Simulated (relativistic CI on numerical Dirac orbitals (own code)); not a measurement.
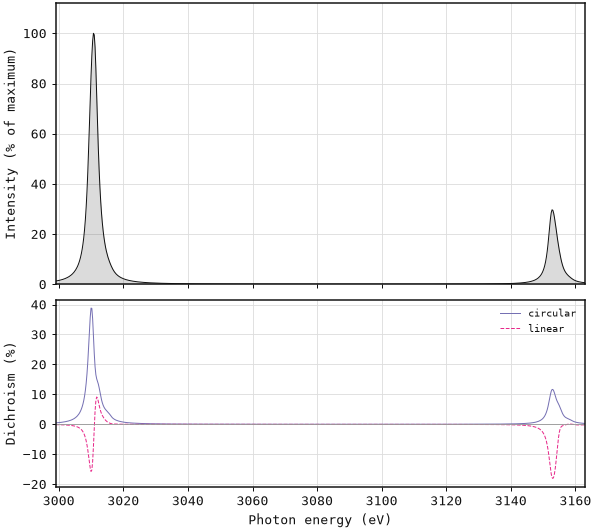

Computed core-level spectrum (absorption) of an ion of charge +4 in a field of Td symmetry with 10Dq = −27,550 cm⁻¹. Multiplet model: relativistic Dirac–Coulomb–Breit theory, one configuration a step, Slater integrals scaled by 0.7, 10 K, Voigt broadening (Lorentzian 2.4 eV, Gaussian 0.5 eV full widths), computed with a radial Dirac CI code. Dichroism is for the ground state at zero temperature, magnetised by an exchange field of 10 meV on Sz (linear: z less the mean of x and y).

### Which element and which edge or line is it?

L₂,₃ X-ray absorption of Rh⁴⁺, initial configuration [Kr] 4d⁵. The main maxima lie at 3010.8 eV (100) and 3152.8 eV (30), heights in % of the largest; the centroid is at 3044.6 eV. The lower edge holds 0.76 of the intensity (branching ratio, edges parted at 3087 eV), and the core spin-orbit splitting of the orbitals is 147 eV. The ground state has S = 0.53. The circular dichroism (Δm = −1 less Δm = +1) is largest at 3010.0 eV, 39 % of the isotropic maximum; its integrals over the lower and upper edge are 0.087 and 0.032 of the sum over the three polarisations. The magnetised ground state has ⟨Lz⟩ = 1.20 and ⟨Sz⟩ = −0.49.

Known limits: free-ion energies, so absolute edge positions are off by a few eV from solids.
